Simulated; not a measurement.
# States layer by layer in Y₂CF₂ MXene monolayer

The density of states of Y₂CF₂ MXene monolayer, projected onto the atoms of each layer (PBE-D3(BJ), 18 × 18 k-points in the plane). Symbols along the top name the layers, the dashed line is the valence edge. The brightest or darkest 1 % of values share one colour.

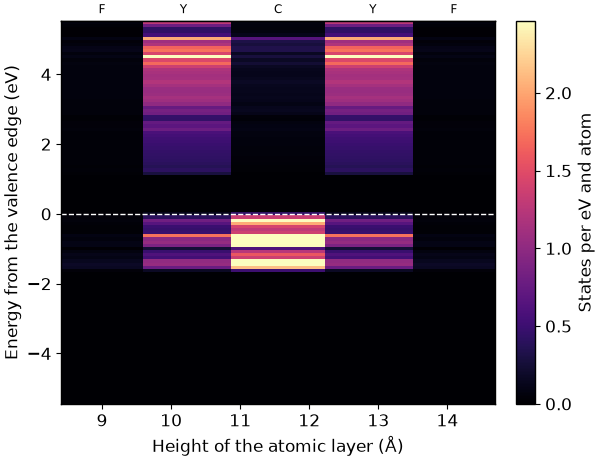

On this mesh of k-points the gap is 1.12 eV, and no layer has states in it. In the top 1 eV of the valence band the C layer at 11.5 Å has the most states per atom (2.11 per eV), in the lowest 1 eV of the conduction band the Y layers at 10.2 and 12.9 Å (0.39). Whether such a sheet can be made isn't tested here.

Values given without a source come from calculations.

Run time: 27 s on 2 threads of Arm Neoverse V1, shared host (SCF, bands and DOS, PBE-D3(BJ), Y2CF2, 5 atoms, k-mesh 18×18×1, cutoff 420 eV).
